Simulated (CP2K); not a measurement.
# PBE0/TZV2P-MOLOPT-PBE0-GTH (core potential) run of C3H5Cl (SMILES C=CCCl)

What is the energy change on altering one bond length of C3H5Cl at PBE0/TZV2P-MOLOPT-PBE0-GTH (core potential)? 

Program for the calculation: CP2K 2026.2.

### Step 1. Starting point

The species is C3H5Cl (9 atoms), meant as a singlet with charge 0. SMILES: `C=CCCl`. The shape is that of a PBE0-D4/def2-TZVP optimisation. This is one conformer, not always the lowest.

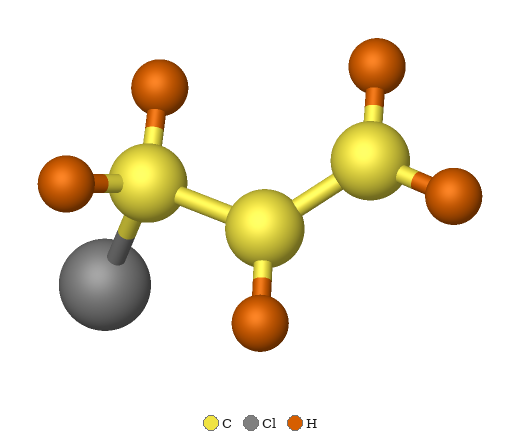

Viewed from a chosen angle; carbon yellow, chlorine grey, hydrogen orange.

### Step 2. The energy at PBE0/TZV2P-MOLOPT-PBE0-GTH (core potential)

File run.inp:

```
&GLOBAL
    PROJECT run
    RUN_TYPE ENERGY
    PRINT_LEVEL MEDIUM
&END GLOBAL
&FORCE_EVAL
    METHOD QUICKSTEP
    &DFT
        BASIS_SET_FILE_NAME BASIS_MOLOPT_UZH
        BASIS_SET_FILE_NAME BASIS_ADMM_UZH
        POTENTIAL_FILE_NAME POTENTIAL_UZH
        CHARGE 0
        MULTIPLICITY 1
        # Quickstep
        &QS
            METHOD GPW
            EPS_DEFAULT 1.0E-10
        &END QS
        # plane-wave cutoff in Ry
        &MGRID
            CUTOFF 400
            REL_CUTOFF 50
            NGRIDS 4
        &END MGRID
        &POISSON
            PERIODIC NONE
            POISSON_SOLVER MULTIPOLE
        &END POISSON
        # SCF settings
        &SCF
            SCF_GUESS ATOMIC
            EPS_SCF 1.0E-06
            MAX_SCF 30
            &OT ON
                MINIMIZER DIIS
                PRECONDITIONER FULL_SINGLE_INVERSE
            &END OT
            &OUTER_SCF
                EPS_SCF 1.0E-06
                MAX_SCF 10
            &END OUTER_SCF
        &END SCF
        # exchange and correlation
        &XC
            &XC_FUNCTIONAL
                &PBE
                    SCALE_X 0.75
                    SCALE_C 1.0
                &END PBE
            &END XC_FUNCTIONAL
            &HF
                FRACTION 0.25
                &SCREENING
                    EPS_SCHWARZ 1.0E-09
                    SCREEN_ON_INITIAL_P F
                &END SCREENING
                &INTERACTION_POTENTIAL
                    POTENTIAL_TYPE COULOMB
                &END INTERACTION_POTENTIAL
                &MEMORY
                    MAX_MEMORY 1050
                &END MEMORY
            &END HF
        &END XC
        &AUXILIARY_DENSITY_MATRIX_METHOD
            ADMM_TYPE ADMMS
            EXCH_CORRECTION_FUNC PBEX
        &END AUXILIARY_DENSITY_MATRIX_METHOD
        &PRINT
            &MOMENTS
                PERIODIC F
                REFERENCE COM
                MAX_MOMENT 1
            &END MOMENTS
            &MO_CUBES
                NLUMO 3
                NHOMO -1
                WRITE_CUBE F
            &END MO_CUBES
            &HIRSHFELD OFF
            &END HIRSHFELD
        &END PRINT
    &END DFT
    # structure
    &SUBSYS
        &CELL
            ABC [angstrom] 9.3 11.5 9.4
            PERIODIC NONE
        &END CELL
        &COORD
            C      4.322355     7.235605     4.206940
            C      4.987915     6.091695     4.266400
            C      4.697895     5.028905     5.259100
            Cl     4.224915     3.500545     4.445380
            H      4.573465     7.999455     3.480840
            H      3.501875     7.449035     4.884790
            H      5.798125     5.889225     3.571330
            H      3.877365     5.306425     5.919160
            H      5.575445     4.782845     5.857840
        &END COORD
        &KIND C
            BASIS_SET ORB TZV2P-MOLOPT-PBE0-GTH-q4
            BASIS_SET AUX_FIT admm-tzp-q4
            POTENTIAL GTH-PBE0-q4
        &END KIND
        &KIND Cl
            BASIS_SET ORB TZV2P-MOLOPT-PBE0-GTH-q7
            BASIS_SET AUX_FIT admm-tzp-q7
            POTENTIAL GTH-PBE0-q7
        &END KIND
        &KIND H
            BASIS_SET ORB TZV2P-MOLOPT-PBE0-GTH-q1
            BASIS_SET AUX_FIT admm-tzp-q1
            POTENTIAL GTH-PBE0-q1
        &END KIND
    &END SUBSYS
&END FORCE_EVAL
```

Started as:

```sh
OMP_NUM_THREADS=1 cp2k.psmp -i run.inp > run.out 2>&1
```

Output:

```text
CP2K| version string:                                       CP2K version 2026.2
[...]
 GLOBAL| Method name                                                        CP2K
[...]
 GLOBAL| Run type                                                         ENERGY
[...]
 DFT| Spin restricted Kohn-Sham (RKS) calculation                            RKS
 DFT| Multiplicity                                                             1
[...]
 DFT| Charge                                                                   0
[...]
 FUNCTIONAL| PBE:
 QS| Method:                                                                 GPW
[...]
 QS| Density cutoff [a.u.]:                                                200.0
[...]
 QS| Relative density cutoff [a.u.]:                                        25.0
[...]
                             - Atoms:                                          9
[...]
                             - Spherical basis functions:                    186
[...]
 Number of electrons:                                                         24
[...]
     1 OT DIIS     0.80E-01    4.3     0.10204076       -32.3650373495 -3.24E+01
[...]
     3 OT DIIS     0.80E-01    2.8     0.00000035       -35.0232588414 -1.03E-09
  *** SCF run converged in     3 steps ***
[...]
  Overlap energy of the core charge distribution:               0.00000320070742
  Self energy of the core charge distribution:                -80.31210137550984
  Core Hamiltonian energy:                                     22.62975964318971
  Hartree energy:                                              32.57418774616589
  Exchange-correlation energy:                                 -7.64254878574607
  Hartree-Fock Exchange energy:                                -2.27255927021711
  Total energy:                                               -35.02325884141001
[...]
                     Mulliken Population Analysis
 #  Atom  Element  Kind  Atomic population                           Net charge
       1     C        1          4.115880                             -0.115880
       2     C        1          4.015184                             -0.015184
       3     C        1          3.978577                              0.021423
       4     Cl       2          7.252247                             -0.252247
       5     H        3          0.933213                              0.066787
       6     H        3          0.938220                              0.061780
       7     H        3          0.931030                              0.068970
       8     H        3          0.921398                              0.078602
       9     H        3          0.914252                              0.085748
 # Total charge                             24.000000                 -0.000000
[...]
  Dipole moment [Debye]
    X=  0.5274345E+00 Y=  0.1717811E+01 Z=  0.7678739E+00  Total=      1.9541478
[...]
 HOMO - LUMO gap [eV] :    7.486152
 ENERGY| Total FORCE_EVAL ( QS ) energy [hartree]            -35.023258841410005
[...]
```

Wall time 98 s (1 thread of Arm Neoverse V1, shared host); peak memory 1 GiB.

### Step 3. The distorted shape at the same level

File molecule.xyz:

```xyz
9

C      0.083046     2.537917     0.203297
C      0.748606     1.394007     0.262757
C      0.458586     0.331217     1.255457
Cl    -0.392790    -2.419870    -0.209260
H      0.334156     3.301767    -0.522803
H     -0.737434     2.751347     0.881147
H      1.558816     1.191537    -0.432313
H     -0.361944     0.608737     1.915517
H      1.336136     0.085157     1.854197
```

File mol.inp:

```
&GLOBAL
    PROJECT_NAME mol
    RUN_TYPE ENERGY
    PRINT_LEVEL MEDIUM
&END

&FORCE_EVAL
    METHOD QS
    &DFT
        BASIS_SET_FILE_NAME BASIS_MOLOPT_UZH
        BASIS_SET_FILE_NAME BASIS_ADMM_UZH
        POTENTIAL_FILE_NAME POTENTIAL_UZH
        &QS
            METHOD GPW
            EPS_DEFAULT 1.0E-10
        &END
        &MGRID
            CUTOFF 400
            REL_CUTOFF 50
            NGRIDS 4
        &END
        &POISSON
            PERIODIC NONE
            POISSON_SOLVER MULTIPOLE
        &END
        &SCF
            SCF_GUESS ATOMIC
            EPS_SCF 1.0E-06
            MAX_SCF 80
            ADDED_MOS 3
            &DIAGONALIZATION
                ALGORITHM STANDARD
            &END
            &MIXING
                METHOD DIRECT_P_MIXING
                ALPHA 0.4
            &END
        &END
        &XC
            &XC_FUNCTIONAL
                &PBE
                    SCALE_X 0.75
                    SCALE_C 1.0
                &END
            &END
            &HF
                FRACTION 0.25
                &SCREENING
                    EPS_SCHWARZ 1.0E-09
                &END
                &MEMORY
                    MAX_MEMORY 1050
                &END
            &END
        &END
        &AUXILIARY_DENSITY_MATRIX_METHOD
            ADMM_TYPE ADMMS
            EXCH_CORRECTION_FUNC PBEX
        &END
        &PRINT
            &MOMENTS
                PERIODIC F
                REFERENCE COM
                MAX_MOMENT 1
            &END
            &MO ON
                ENERGIES T
                OCCUPATION_NUMBERS T
                NDIGITS 6
                &EACH
                    QS_SCF 0
                &END
                ADD_LAST NUMERIC
            &END
            &HIRSHFELD OFF
            &END
        &END
    &END
    &SUBSYS
        &CELL
            ABC 9.3 12.7 9.4
            PERIODIC NONE
        &END
        &TOPOLOGY
            COORD_FILE_NAME molecule.xyz
            COORD_FILE_FORMAT XYZ
            &CENTER_COORDINATES
            &END
        &END
        &KIND C
            BASIS_SET ORB TZV2P-MOLOPT-PBE0-GTH-q4
            BASIS_SET AUX_FIT admm-tzp-q4
            POTENTIAL GTH-PBE0-q4
        &END
        &KIND Cl
            BASIS_SET ORB TZV2P-MOLOPT-PBE0-GTH-q7
            BASIS_SET AUX_FIT admm-tzp-q7
            POTENTIAL GTH-PBE0-q7
        &END
        &KIND H
            BASIS_SET ORB TZV2P-MOLOPT-PBE0-GTH-q1
            BASIS_SET AUX_FIT admm-tzp-q1
            POTENTIAL GTH-PBE0-q1
        &END
    &END
&END
```

Started as:

```sh
OMP_NUM_THREADS=1 cp2k.psmp -i mol.inp > mol.out 2>&1
```

Output, shortened:

```text
CP2K| version string:                                       CP2K version 2026.2
[...]
 GLOBAL| Method name                                                        CP2K
[...]
 GLOBAL| Run type                                                         ENERGY
[...]
 DFT| Spin restricted Kohn-Sham (RKS) calculation                            RKS
 DFT| Multiplicity                                                             1
[...]
 DFT| Charge                                                                   0
[...]
 FUNCTIONAL| PBE:
 QS| Method:                                                                 GPW
[...]
 QS| Density cutoff [a.u.]:                                                200.0
[...]
 QS| Relative density cutoff [a.u.]:                                        25.0
[...]
                             - Atoms:                                          9
[...]
                             - Spherical basis functions:                    186
[...]
 Number of electrons:                                                         24
[...]
     1 P_Mix/Diag. 0.40E+00    4.7     1.86061813       -32.7440184610 -3.27E+01
[...]
    22 DIIS/Diag.  0.14E-06    3.5     0.00000055       -34.8956609058 -4.05E-13
  *** SCF run converged in    22 steps ***
[...]
  Overlap energy of the core charge distribution:               0.00000319880570
  Self energy of the core charge distribution:                -80.31210137550984
  Core Hamiltonian energy:                                     22.27171040591355
  Hartree energy:                                              32.87230891140255
  Exchange-correlation energy:                                 -7.50826113973937
  Hartree-Fock Exchange energy:                                -2.21932090670018
  Total energy:                                               -34.89566090582758
[...]
                     Mulliken Population Analysis
 #  Atom  Element  Kind  Atomic population                           Net charge
       1     C        1          4.042419                             -0.042419
       2     C        1          3.980692                              0.019308
       3     C        1          4.036830                             -0.036830
[...]
  Dipole moment [Debye]
    X=  0.1673294E+01 Y=  0.7379216E+01 Z=  0.2085445E+01  Total=      7.8486825
 ENERGY| Total FORCE_EVAL ( QS ) energy [hartree]            -34.895660905827583
[...]
```

It took 77 s on 1 thread of Arm Neoverse V1, shared host; peak memory 1.1 GiB.

### Step 4. Outcome

At PBE0/TZV2P-MOLOPT-PBE0-GTH (core potential):

```
                                                          quantity         value
                                         first shape: total energy  -35.02326 Eh
                                        first shape: dipole moment        1.95 D
                                          first shape: HOMO energy      -7.90 eV
                                          first shape: LUMO energy      -0.41 eV
                                        first shape: HOMO–LUMO gap       7.49 eV
                                     distorted shape: total energy  -34.89566 Eh
                                    distorted shape: dipole moment        7.85 D
                                      distorted shape: HOMO energy      -7.16 eV
                                      distorted shape: LUMO energy      -4.97 eV
                                    distorted shape: HOMO–LUMO gap       2.19 eV
energy change with the C3–Cl4 bond stretched from 1.795 to 3.231 Å      3.472 eV
```

What this shows: One bond (distorted shape) is far stretched, which a spin-restricted single reference describes badly; a broken-symmetry solution may lie lower. With the C3–Cl4 bond stretched from 1.795 to 3.231 Å the energy rises by 3.47 eV (80 kcal/mol). A restricted reference can't describe the breaking bond well at this length.
